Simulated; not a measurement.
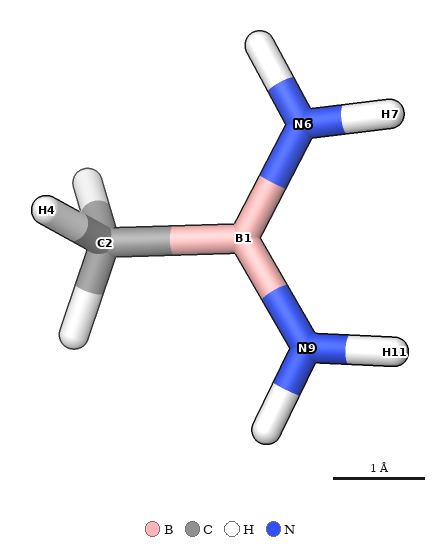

Fig. 1: The input geometry (stick view, seen at a tilt; atoms are numbered from 1 in the order of the input).

Molecular dynamics of CH7BN2 (part 1 of 4)

- system: CH7BN2
- method: RKS PBE0-D4/def2-SVP

It belongs to a series of runs on one base structure; here: dynamics from the start. Figures and captions count atoms from 1; the log counts them from 0 in places.

Output:
```
Engine: dft, aarch64-unknown-linux-gnu
Functional definition: PBE0
  parameter a = 0.25
  parameter kappa = 0.804
  parameter beta = 0.06672455060314922
  exchange = (1 - a)*pbe_x(kappa = kappa, mu = beta*pi^2/3) + a*exact_x
  correlation = pbe_c(beta = beta)
1036 factors; integrals over basis functions are off by at most 4.7e-4 eV
mean field evaluation 1: about -4790.1448 eV, gradient 7.1e1 eV
mean field evaluation 2: about -4786.1449 eV, gradient 8.1e1 eV
mean field evaluation 4: about -4800.8673 eV, gradient 2.6e0 eV
mean field evaluation 8: about -4800.8779 eV, gradient 7.7e-2 eV
mean field -4800.87792134 eV, -176.4290094574 hartree, gradient 9.0e-5 eV, S^2 0.000000; 0 other end points of the search recorded, 0 dependent functions left out
the calculation of the forces begins
reference -4800.87794710 eV, -176.4290104038 hartree; 16, 16 occupied and 75, 75 virtual orbitals, 1036 factors
md step     0: t =     0.00 fs  T =  2727.3 K  F+E_penalty+E_count = -4801.01242405 eV  E_kin = 3.877800 eV  (23 SCF iters)
these checks for a lower state are left out or cut short: starts, cluster_reference, orbital_swaps, neighbouring_geometries, increment
1036 factors; integrals over basis functions are off by at most 4.3e-4 eV
mean field evaluation 16: about -4800.7289 eV, gradient 5.7e-2 eV
mean field -4800.72887870 eV, -176.4235322412 hartree, gradient 4.5e-5 eV, S^2 0.000000; 0 other end points of the search recorded, 0 dependent functions left out
the calculation of the forces begins
reference -4800.72890445 eV, -176.4235331875 hartree; 16, 16 occupied and 75, 75 virtual orbitals, 1036 factors
md step     1: t =     0.50 fs  T =  2530.9 K  F+E_penalty+E_count = -4800.86330783 eV  E_kin = 3.598546 eV  (24 SCF iters, 3 dispersion substeps)
[... from here on the SCF iterations and repeated set-up lines of each step are left out, up to the last step ...]
md step     2: t =     1.00 fs  T =  2349.5 K  F+E_penalty+E_count = -4800.47405863 eV  E_kin = 3.340628 eV  (23 SCF iters, 3 dispersion substeps)
md step     3: t =     1.50 fs  T =  1996.8 K  F+E_penalty+E_count = -4800.00718422 eV  E_kin = 2.839123 eV  (23 SCF iters, 3 dispersion substeps)
md step     4: t =     2.00 fs  T =  1815.7 K  F+E_penalty+E_count = -4799.64094432 eV  E_kin = 2.581636 eV  (24 SCF iters, 3 dispersion substeps)
md step     5: t =     2.50 fs  T =  1735.9 K  F+E_penalty+E_count = -4799.42577529 eV  E_kin = 2.468165 eV  (24 SCF iters, 3 dispersion substeps)
md step     6: t =     3.00 fs  T =  1710.1 K  F+E_penalty+E_count = -4799.31241600 eV  E_kin = 2.431523 eV  (25 SCF iters, 3 dispersion substeps)
md step     7: t =     3.50 fs  T =  1646.9 K  F+E_penalty+E_count = -4799.19626612 eV  E_kin = 2.341710 eV  (24 SCF iters, 3 dispersion substeps)
md step     8: t =     4.00 fs  T =  1536.2 K  F+E_penalty+E_count = -4799.03040563 eV  E_kin = 2.184287 eV  (25 SCF iters, 3 dispersion substeps)
md step     9: t =     4.50 fs  T =  1514.0 K  F+E_penalty+E_count = -4798.84961354 eV  E_kin = 2.152705 eV  (24 SCF iters, 3 dispersion substeps)
md step    10: t =     5.00 fs  T =  1382.1 K  F+E_penalty+E_count = -4798.68832472 eV  E_kin = 1.965106 eV  (25 SCF iters, 3 dispersion substeps)
md step    11: t =     5.50 fs  T =  1420.3 K  F+E_penalty+E_count = -4798.55904099 eV  E_kin = 2.019444 eV  (25 SCF iters, 3 dispersion substeps)
md step    12: t =     6.00 fs  T =  1457.1 K  F+E_penalty+E_count = -4798.42944687 eV  E_kin = 2.071845 eV  (26 SCF iters, 3 dispersion substeps)
md step    13: t =     6.50 fs  T =  1334.1 K  F+E_penalty+E_count = -4798.27062841 eV  E_kin = 1.896911 eV  (25 SCF iters, 3 dispersion substeps)
md step    14: t =     7.00 fs  T =  1284.1 K  F+E_penalty+E_count = -4798.12376918 eV  E_kin = 1.825871 eV  (25 SCF iters, 3 dispersion substeps)
md step    15: t =     7.50 fs  T =  1287.4 K  F+E_penalty+E_count = -4798.08567448 eV  E_kin = 1.830560 eV  (25 SCF iters, 3 dispersion substeps)
md step    16: t =     8.00 fs  T =  1335.8 K  F+E_penalty+E_count = -4798.26948493 eV  E_kin = 1.899357 eV  (25 SCF iters, 3 dispersion substeps)
md step    17: t =     8.50 fs  T =  1578.8 K  F+E_penalty+E_count = -4798.65814506 eV  E_kin = 2.244879 eV  (24 SCF iters, 3 dispersion substeps)
md step    18: t =     9.00 fs  T =  1795.4 K  F+E_penalty+E_count = -4799.08267118 eV  E_kin = 2.552867 eV  (25 SCF iters, 3 dispersion substeps)
md step    19: t =     9.50 fs  T =  2023.4 K  F+E_penalty+E_count = -4799.37685384 eV  E_kin = 2.876973 eV  (26 SCF iters, 3 dispersion substeps)
md step    20: t =    10.00 fs  T =  2161.7 K  F+E_penalty+E_count = -4799.44522401 eV  E_kin = 3.073680 eV  (25 SCF iters, 3 dispersion substeps)
md step    21: t =    10.50 fs  T =  2096.1 K  F+E_penalty+E_count = -4799.29774939 eV  E_kin = 2.980422 eV  (25 SCF iters, 3 dispersion substeps)
md step    22: t =    11.00 fs  T =  1937.6 K  F+E_penalty+E_count = -4799.08056360 eV  E_kin = 2.754982 eV  (25 SCF iters, 3 dispersion substeps)
md step    23: t =    11.50 fs  T =  1781.5 K  F+E_penalty+E_count = -4798.95160409 eV  E_kin = 2.533110 eV  (25 SCF iters, 3 dispersion substeps)
md step    24: t =    12.00 fs  T =  1833.8 K  F+E_penalty+E_count = -4798.92403372 eV  E_kin = 2.607424 eV  (25 SCF iters, 3 dispersion substeps)
md step    25: t =    12.50 fs  T =  1758.2 K  F+E_penalty+E_count = -4798.89010809 eV  E_kin = 2.499864 eV  (24 SCF iters, 3 dispersion substeps)
md step    26: t =    13.00 fs  T =  1771.2 K  F+E_penalty+E_count = -4798.77509382 eV  E_kin = 2.518335 eV  (24 SCF iters, 3 dispersion substeps)
md step    27: t =    13.50 fs  T =  1622.1 K  F+E_penalty+E_count = -4798.58799894 eV  E_kin = 2.306439 eV  (23 SCF iters, 3 dispersion substeps)
md step    28: t =    14.00 fs  T =  1506.2 K  F+E_penalty+E_count = -4798.42063660 eV  E_kin = 2.141592 eV  (24 SCF iters, 3 dispersion substeps)
md step    29: t =    14.50 fs  T =  1355.0 K  F+E_penalty+E_count = -4798.32789524 eV  E_kin = 1.926655 eV  (25 SCF iters, 3 dispersion substeps)
md step    30: t =    15.00 fs  T =  1272.4 K  F+E_penalty+E_count = -4798.30732027 eV  E_kin = 1.809108 eV  (25 SCF iters, 3 dispersion substeps)
md step    31: t =    15.50 fs  T =  1290.9 K  F+E_penalty+E_count = -4798.33395491 eV  E_kin = 1.835547 eV  (25 SCF iters, 3 dispersion substeps)
md step    32: t =    16.00 fs  T =  1285.2 K  F+E_penalty+E_count = -4798.34345065 eV  E_kin = 1.827308 eV  (24 SCF iters, 3 dispersion substeps)
md step    33: t =    16.50 fs  T =  1233.9 K  F+E_penalty+E_count = -4798.31794700 eV  E_kin = 1.754470 eV  (24 SCF iters, 3 dispersion substeps)
md step    34: t =    17.00 fs  T =  1283.5 K  F+E_penalty+E_count = -4798.32245968 eV  E_kin = 1.825007 eV  (23 SCF iters, 3 dispersion substeps)
md step    35: t =    17.50 fs  T =  1343.1 K  F+E_penalty+E_count = -4798.41899531 eV  E_kin = 1.909640 eV  (24 SCF iters, 3 dispersion substeps)
md step    36: t =    18.00 fs  T =  1549.9 K  F+E_penalty+E_count = -4798.56128907 eV  E_kin = 2.203684 eV  (25 SCF iters, 3 dispersion substeps)
md step    37: t =    18.50 fs  T =  1551.6 K  F+E_penalty+E_count = -4798.62333493 eV  E_kin = 2.206090 eV  (25 SCF iters, 3 dispersion substeps)
md step    38: t =    19.00 fs  T =  1547.1 K  F+E_penalty+E_count = -4798.53289451 eV  E_kin = 2.199772 eV  (25 SCF iters, 3 dispersion substeps)
md step    39: t =    19.50 fs  T =  1432.8 K  F+E_penalty+E_count = -4798.32698250 eV  E_kin = 2.037195 eV  (24 SCF iters, 3 dispersion substeps)
md step    40: t =    20.00 fs  T =  1330.6 K  F+E_penalty+E_count = -4798.15162667 eV  E_kin = 1.891895 eV  (24 SCF iters, 3 dispersion substeps)
md step    41: t =    20.50 fs  T =  1387.7 K  F+E_penalty+E_count = -4798.17230970 eV  E_kin = 1.973123 eV  (24 SCF iters, 3 dispersion substeps)
md step    42: t =    21.00 fs  T =  1584.3 K  F+E_penalty+E_count = -4798.40368739 eV  E_kin = 2.252690 eV  (24 SCF iters, 3 dispersion substeps)
md step    43: t =    21.50 fs  T =  1726.7 K  F+E_penalty+E_count = -4798.67309970 eV  E_kin = 2.455124 eV  (24 SCF iters, 3 dispersion substeps)
md step    44: t =    22.00 fs  T =  1857.6 K  F+E_penalty+E_count = -4798.86131348 eV  E_kin = 2.641236 eV  (25 SCF iters, 3 dispersion substeps)
md step    45: t =    22.50 fs  T =  1828.4 K  F+E_penalty+E_count = -4798.92528901 eV  E_kin = 2.599676 eV  (25 SCF iters, 3 dispersion substeps)
md step    46: t =    23.00 fs  T =  1884.9 K  F+E_penalty+E_count = -4798.88367802 eV  E_kin = 2.680103 eV  (24 SCF iters, 3 dispersion substeps)
md step    47: t =    23.50 fs  T =  1759.0 K  F+E_penalty+E_count = -4798.79003285 eV  E_kin = 2.501089 eV  (25 SCF iters, 3 dispersion substeps)
md step    48: t =    24.00 fs  T =  1679.3 K  F+E_penalty+E_count = -4798.67328275 eV  E_kin = 2.387763 eV  (24 SCF iters, 3 dispersion substeps)
md step    49: t =    24.50 fs  T =  1582.7 K  F+E_penalty+E_count = -4798.56926798 eV  E_kin = 2.250355 eV  (25 SCF iters, 3 dispersion substeps)
md step    50: t =    25.00 fs  T =  1553.3 K  F+E_penalty+E_count = -4798.50877509 eV  E_kin = 2.208637 eV  (24 SCF iters, 3 dispersion substeps)
md step    51: t =    25.50 fs  T =  1496.9 K  F+E_penalty+E_count = -4798.49790959 eV  E_kin = 2.128335 eV  (25 SCF iters, 3 dispersion substeps)
md step    52: t =    26.00 fs  T =  1521.6 K  F+E_penalty+E_count = -4798.55743090 eV  E_kin = 2.163529 eV  (24 SCF iters, 3 dispersion substeps)
md step    53: t =    26.50 fs  T =  1611.9 K  F+E_penalty+E_count = -4798.68679014 eV  E_kin = 2.291883 eV  (24 SCF iters, 3 dispersion substeps)
md step    54: t =    27.00 fs  T =  1670.8 K  F+E_penalty+E_count = -4798.86723105 eV  E_kin = 2.375631 eV  (24 SCF iters, 3 dispersion substeps)
md step    55: t =    27.50 fs  T =  1799.4 K  F+E_penalty+E_count = -4799.02603594 eV  E_kin = 2.558534 eV  (25 SCF iters, 3 dispersion substeps)
md step    56: t =    28.00 fs  T =  1752.6 K  F+E_penalty+E_count = -4799.03903236 eV  E_kin = 2.492006 eV  (25 SCF iters, 3 dispersion substeps)
md step    57: t =    28.50 fs  T =  1745.1 K  F+E_penalty+E_count = -4798.86398024 eV  E_kin = 2.481220 eV  (25 SCF iters, 3 dispersion substeps)
md step    58: t =    29.00 fs  T =  1581.7 K  F+E_penalty+E_count = -4798.59232364 eV  E_kin = 2.248978 eV  (25 SCF iters, 3 dispersion substeps)
md step    59: t =    29.50 fs  T =  1434.2 K  F+E_penalty+E_count = -4798.38394705 eV  E_kin = 2.039261 eV  (26 SCF iters, 3 dispersion substeps)
md step    60: t =    30.00 fs  T =  1363.0 K  F+E_penalty+E_count = -4798.33837091 eV  E_kin = 1.937933 eV  (24 SCF iters, 3 dispersion substeps)
md step    61: t =    30.50 fs  T =  1464.4 K  F+E_penalty+E_count = -4798.44618737 eV  E_kin = 2.082182 eV  (24 SCF iters, 3 dispersion substeps)
md step    62: t =    31.00 fs  T =  1560.3 K  F+E_penalty+E_count = -4798.60749585 eV  E_kin = 2.218555 eV  (24 SCF iters, 3 dispersion substeps)
md step    63: t =    31.50 fs  T =  1688.8 K  F+E_penalty+E_count = -4798.72945878 eV  E_kin = 2.401308 eV  (25 SCF iters, 3 dispersion substeps)
md step    64: t =    32.00 fs  T =  1736.7 K  F+E_penalty+E_count = -4798.79566731 eV  E_kin = 2.469403 eV  (25 SCF iters, 3 dispersion substeps)
md step    65: t =    32.50 fs  T =  1771.2 K  F+E_penalty+E_count = -4798.82961758 eV  E_kin = 2.518411 eV  (24 SCF iters, 3 dispersion substeps)
md step    66: t =    33.00 fs  T =  1748.3 K  F+E_penalty+E_count = -4798.85433265 eV  E_kin = 2.485906 eV  (25 SCF iters, 3 dispersion substeps)
md step    67: t =    33.50 fs  T =  1830.1 K  F+E_penalty+E_count = -4798.88514430 eV  E_kin = 2.602096 eV  (24 SCF iters, 3 dispersion substeps)
md step    68: t =    34.00 fs  T =  1784.6 K  F+E_penalty+E_count = -4798.88983003 eV  E_kin = 2.537400 eV  (24 SCF iters, 3 dispersion substeps)
md step    69: t =    34.50 fs  T =  1791.9 K  F+E_penalty+E_count = -4798.85260805 eV  E_kin = 2.547875 eV  (25 SCF iters, 3 dispersion substeps)
md step    70: t =    35.00 fs  T =  1710.9 K  F+E_penalty+E_count = -4798.79007112 eV  E_kin = 2.432720 eV  (25 SCF iters, 3 dispersion substeps)
md step    71: t =    35.50 fs  T =  1601.6 K  F+E_penalty+E_count = -4798.76365257 eV  E_kin = 2.277304 eV  (24 SCF iters, 3 dispersion substeps)
md step    72: t =    36.00 fs  T =  1684.1 K  F+E_penalty+E_count = -4798.84172067 eV  E_kin = 2.394564 eV  (24 SCF iters, 3 dispersion substeps)
md step    73: t =    36.50 fs  T =  1700.0 K  F+E_penalty+E_count = -4799.01345155 eV  E_kin = 2.417166 eV  (24 SCF iters, 3 dispersion substeps)
md step    74: t =    37.00 fs  T =  1806.5 K  F+E_penalty+E_count = -4799.21730463 eV  E_kin = 2.568560 eV  (24 SCF iters, 3 dispersion substeps)
md step    75: t =    37.50 fs  T =  1933.2 K  F+E_penalty+E_count = -4799.37317089 eV  E_kin = 2.748761 eV  (24 SCF iters, 3 dispersion substeps)
md step    76: t =    38.00 fs  T =  1955.9 K  F+E_penalty+E_count = -4799.38317767 eV  E_kin = 2.780969 eV  (24 SCF iters, 3 dispersion substeps)
md step    77: t =    38.50 fs  T =  1926.6 K  F+E_penalty+E_count = -4799.22141671 eV  E_kin = 2.739287 eV  (24 SCF iters, 3 dispersion substeps)
md step    78: t =    39.00 fs  T =  1812.4 K  F+E_penalty+E_count = -4798.99231491 eV  E_kin = 2.576984 eV  (24 SCF iters, 3 dispersion substeps)
md step    79: t =    39.50 fs  T =  1697.7 K  F+E_penalty+E_count = -4798.83674968 eV  E_kin = 2.413958 eV  (24 SCF iters, 3 dispersion substeps)
md step    80: t =    40.00 fs  T =  1614.8 K  F+E_penalty+E_count = -4798.78819432 eV  E_kin = 2.296016 eV  (24 SCF iters, 3 dispersion substeps)
md step    81: t =    40.50 fs  T =  1540.7 K  F+E_penalty+E_count = -4798.76868388 eV  E_kin = 2.190681 eV  (25 SCF iters, 3 dispersion substeps)
md step    82: t =    41.00 fs  T =  1481.6 K  F+E_penalty+E_count = -4798.71520614 eV  E_kin = 2.106607 eV  (24 SCF iters, 3 dispersion substeps)
md step    83: t =    41.50 fs  T =  1381.0 K  F+E_penalty+E_count = -4798.62184381 eV  E_kin = 1.963606 eV  (24 SCF iters, 3 dispersion substeps)
md step    84: t =    42.00 fs  T =  1367.1 K  F+E_penalty+E_count = -4798.50796080 eV  E_kin = 1.943838 eV  (24 SCF iters, 3 dispersion substeps)
md step    85: t =    42.50 fs  T =  1329.6 K  F+E_penalty+E_count = -4798.40238405 eV  E_kin = 1.890561 eV  (24 SCF iters, 3 dispersion substeps)
md step    86: t =    43.00 fs  T =  1300.7 K  F+E_penalty+E_count = -4798.32688555 eV  E_kin = 1.849368 eV  (23 SCF iters, 3 dispersion substeps)
md step    87: t =    43.50 fs  T =  1311.0 K  F+E_penalty+E_count = -4798.27797343 eV  E_kin = 1.864114 eV  (24 SCF iters, 3 dispersion substeps)
md step    88: t =    44.00 fs  T =  1343.6 K  F+E_penalty+E_count = -4798.23740284 eV  E_kin = 1.910443 eV  (24 SCF iters, 3 dispersion substeps)
md step    89: t =    44.50 fs  T =  1394.4 K  F+E_penalty+E_count = -4798.22647429 eV  E_kin = 1.982571 eV  (25 SCF iters, 3 dispersion substeps)
md step    90: t =    45.00 fs  T =  1406.3 K  F+E_penalty+E_count = -4798.28580097 eV  E_kin = 1.999491 eV  (25 SCF iters, 3 dispersion substeps)
md step    91: t =    45.50 fs  T =  1535.1 K  F+E_penalty+E_count = -4798.44293995 eV  E_kin = 2.182684 eV  (24 SCF iters, 3 dispersion substeps)
md step    92: t =    46.00 fs  T =  1642.9 K  F+E_penalty+E_count = -4798.66103095 eV  E_kin = 2.336011 eV  (24 SCF iters, 3 dispersion substeps)
md step    93: t =    46.50 fs  T =  1729.4 K  F+E_penalty+E_count = -4798.83058767 eV  E_kin = 2.458941 eV  (23 SCF iters, 3 dispersion substeps)
md step    94: t =    47.00 fs  T =  1771.2 K  F+E_penalty+E_count = -4798.87135620 eV  E_kin = 2.518463 eV  (24 SCF iters, 3 dispersion substeps)
md step    95: t =    47.50 fs  T =  1709.5 K  F+E_penalty+E_count = -4798.78425414 eV  E_kin = 2.430724 eV  (24 SCF iters, 3 dispersion substeps)
md step    96: t =    48.00 fs  T =  1613.1 K  F+E_penalty+E_count = -4798.63102359 eV  E_kin = 2.293641 eV  (24 SCF iters, 3 dispersion substeps)
md step    97: t =    48.50 fs  T =  1473.6 K  F+E_penalty+E_count = -4798.50391119 eV  E_kin = 2.095230 eV  (23 SCF iters, 3 dispersion substeps)
md step    98: t =    49.00 fs  T =  1462.9 K  F+E_penalty+E_count = -4798.49361396 eV  E_kin = 2.080015 eV  (24 SCF iters, 3 dispersion substeps)
md step    99: t =    49.50 fs  T =  1629.5 K  F+E_penalty+E_count = -4798.59313836 eV  E_kin = 2.316865 eV  (23 SCF iters, 3 dispersion substeps)
md step   100: t =    50.00 fs  T =  1645.7 K  F+E_penalty+E_count = -4798.71910461 eV  E_kin = 2.339916 eV  (23 SCF iters, 3 dispersion substeps)
md step   101: t =    50.50 fs  T =  1720.1 K  F+E_penalty+E_count = -4798.80340581 eV  E_kin = 2.445690 eV  (24 SCF iters, 3 dispersion substeps)
md step   102: t =    51.00 fs  T =  1733.3 K  F+E_penalty+E_count = -4798.79936818 eV  E_kin = 2.464480 eV  (26 SCF iters, 3 dispersion substeps)
md step   103: t =    51.50 fs  T =  1746.1 K  F+E_penalty+E_count = -4798.69741029 eV  E_kin = 2.482773 eV  (24 SCF iters, 3 dispersion substeps)
md step   104: t =    52.00 fs  T =  1607.1 K  F+E_penalty+E_count = -4798.53085258 eV  E_kin = 2.285104 eV  (24 SCF iters, 3 dispersion substeps)
md step   105: t =    52.50 fs  T =  1524.7 K  F+E_penalty+E_count = -4798.35728737 eV  E_kin = 2.167968 eV  (25 SCF iters, 3 dispersion substeps)
md step   106: t =    53.00 fs  T =  1436.0 K  F+E_penalty+E_count = -4798.20761022 eV  E_kin = 2.041775 eV  (25 SCF iters, 3 dispersion substeps)
md step   107: t =    53.50 fs  T =  1444.1 K  F+E_penalty+E_count = -4798.11227652 eV  E_kin = 2.053337 eV  (25 SCF iters, 3 dispersion substeps)
md step   108: t =    54.00 fs  T =  1488.2 K  F+E_penalty+E_count = -4798.09336211 eV  E_kin = 2.115983 eV  (25 SCF iters, 3 dispersion substeps)
md step   109: t =    54.50 fs  T =  1591.1 K  F+E_penalty+E_count = -4798.18454626 eV  E_kin = 2.262342 eV  (25 SCF iters, 3 dispersion substeps)
md step   110: t =    55.00 fs  T =  1756.0 K  F+E_penalty+E_count = -4798.40147205 eV  E_kin = 2.496750 eV  (25 SCF iters, 3 dispersion substeps)
```

Run time: the PBE0-D4/def2-SVP dynamics run behind this (11 atoms in its input) needed 4.6 min (wall time) on 2 threads of Arm Neoverse V1, with a peak memory of 0.17 GiB. Command: `dft run input.yaml --threads 2 --pin off --max-ram 3072MiB --backend cpu --events-out ev --progress --plain --runs-dir out`. The host was shared with other jobs. The program was a development build.
